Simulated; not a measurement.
**Single-point calculation, with input and output: HSe (charge −1)**

- system: HSe, charge −1
- method: CCSD(T)/def2-TZVP, UHF

The geometry is that of the parent species in another charge or spin state. The geometry comes from this level: PBE0-D4/def2-TZVP.

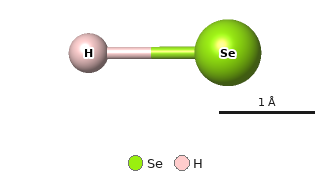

The structure (ball-and-stick view, seen on its broad side).

The input
```yaml
basis:
  gaussian: {orbitals: def2-TZVP, fitting: {mean_field: def2-universal-jkfit}}
crystal:
  periodic: [false, false, false]
  atoms:
    - symbol: Se
      position_ang: [-0.624700, 0.225700, -0.315900]
    - symbol: H
      position_ang: [0.624700, -0.225700, 0.315900]
total_charge: -1
magnetization: {spin_polarized: true, initial_magnetization: 0}
correlation: {method: ccsd_t}
accuracy: medium
scf: {omitted_lower_state_checks: [cluster_reference, increment]}
```

Run on 1 thread of Arm Neoverse V1, 24 GiB of memory available, shared host.

Command:
```bash
dft run run.yaml --threads 1 --pin off --max-ram 3480MiB --events-out events.jsonl --progress --plain --runs-dir runs
```

The program's output
```
Functional definition: HF
  name "HF"
  exchange = exact_x
  correlation = 0
these checks for a lower state are left out or cut short: cluster_reference, increment
284 factors; integrals over basis functions are off by at most 5.4e-1 eV
mean field evaluation 1: about -65319.0246 eV, gradient 9.1e0 eV
mean field evaluation 2: about -65319.4280 eV, gradient 4.6e0 eV
mean field evaluation 4: about -65319.4878 eV, gradient 2.5e-1 eV
mean field -65319.48868352 eV, -2400.4469339797 hartree, gradient 8.3e-7 eV, S^2 0.000000; 0 other end points of the search recorded, 0 dependent functions left out
9 core orbitals not correlated: weight in the atoms' cores, before any rotation towards them, 1.000 or more for the frozen orbitals, at most 0.000 for the correlated occupied ones
reference -65319.48868352 eV, -2400.4469339797 hartree; 9, 9 occupied and 36, 36 virtual orbitals, 284 factors
second order -7.62371867 eV of doubles, -0.00000000 eV of singles
cycle   1  -7.69185509 eV  change   -6.8e-2 eV  update   5.3e-2
cycle   2  -7.90084789 eV  change   -2.1e-1 eV  update   1.4e-2
cycle   3  -7.90545870 eV  change   -4.6e-3 eV  update   4.7e-3
cycle   4  -7.90606733 eV  change   -6.1e-4 eV  update   1.1e-3
cycle   5  -7.90574296 eV  change    3.2e-4 eV  update   2.5e-4
cycle   6  -7.90566763 eV  change    7.5e-5 eV  update   7.1e-5
cycle   7  -7.90567181 eV  change   -4.2e-6 eV  update   1.7e-5
perturbative correction -0.26246085 eV, -0.0096452582 hartree
Total energy: -65327.65681617 eV, -2400.7471073182 hartree
Checks for a lower state left out: cluster_reference, increment
```

Key numbers

| quantity | value |
| --- | --- |
| outcome | converged |
| total energy | −2400.747107 hartree |
| SCF energy | −2400.446934 hartree |
| MP2 energy | −2400.727100 hartree |
| CCSD energy | −2400.737462 hartree |
| correlation energy | −0.300173 hartree |
| (T) correction | −0.009645 hartree |
| basis functions | 54 |
| T1 diagnostic | 0.007 |
| SCF solution under orbital rotations | stable |
| wall time | 1.4 s |
| peak memory | 0.12 GiB |
